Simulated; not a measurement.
# Band structure of Hf₂CO₂

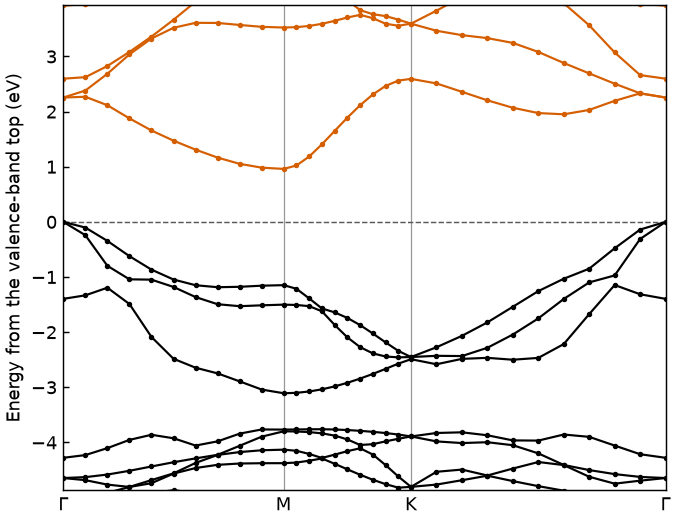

A single layer of Hf₂CO₂ with a hexagonal cell, 4.6 Å from its lowest to its highest nuclei, a = 3.261 Å in the plane. The bands below were computed with PBE (a plane-wave cutoff of 420 eV and 6 × 6 × 1 k-points). Dots are the computed points. Zero is the top of the valence band.

Along this path the valence-band top lies at Γ and the conduction-band bottom at M. That makes an indirect gap of 0.96 eV. Vertical transitions start at 2.11 eV, at M. The uppermost set of filled bands, three in number, spans 3.1 eV on these lines. Gaps from PBE tend to fall short of measured ones, often by a third or more. Spin–orbit coupling is left out.

| point | highest filled (eV) | lowest empty (eV) | difference (eV) |
| --- | --- | --- | --- |
| Γ | 0.00 | 2.26 | 2.26 |
| M | −1.15 | 0.96 | 2.11 |
| K | −2.45 | 2.59 | 5.04 |

The run (SCF and bands, PBE, Hf2CO2, 5 atoms, k-mesh 6×6×1, cutoff 420 eV) took 4.5 s on 8 threads of Arm Neoverse V1, shared host.
